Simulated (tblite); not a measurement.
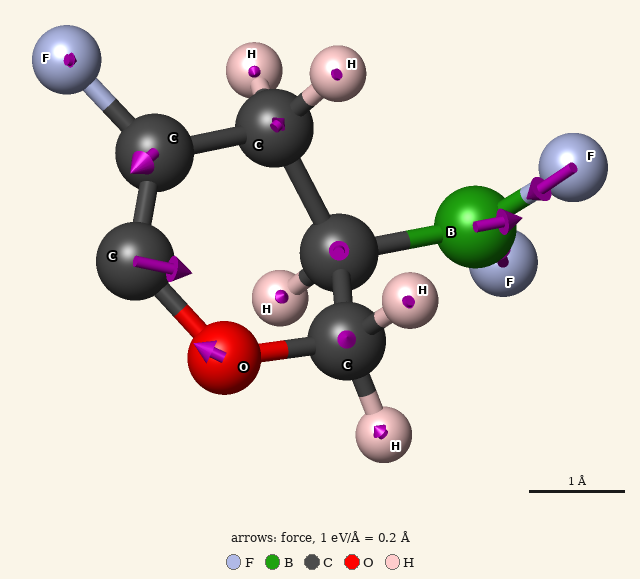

Starting geometry of C$_{5}$H$_{5}$BF$_{3}$O (multiplicity 2) with the computed forces as purple arrows. Style: ball-and-stick. Shown from a free direction.

Level of theory: GFN2-xTB geometry optimisation, gas phase in tblite. 

Is this structure relaxed? If not, where do the atoms go?

It isn't relaxed: the largest force vector, on an F atom, is 3.93 eV/Å. The final displacements have little in common with the starting forces (cosine between the two patterns 0.26). The largest move after the best rigid fit is that of an F atom, 0.53 Å. By element the largest moves are F 0.53 Å, H 0.35 Å, O 0.30 Å, C 0.22 Å, B 0.05 Å. Among the contacts that change: B–F 1.457 → 1.312 Å, C–O 1.395 → 1.314 Å, C–C 1.519 → 1.546 Å, C–C 1.497 → 1.520 Å. Bond angles that change, for instance: C–O–C 122.1° → 114.2°, F–C–C 119.1° → 114.2°, C–C–F 119.1° → 123.9°. The energy falls by 25.0 kcal/mol in 63 geometry steps.

Cost: the GFN2-xTB geometry optimisation behind this (15 atoms in its input) took 0.36 s of wall time on one thread of Arm Neoverse V2, with a peak memory of 0.18 GiB. The host was shared, so the time is rough.
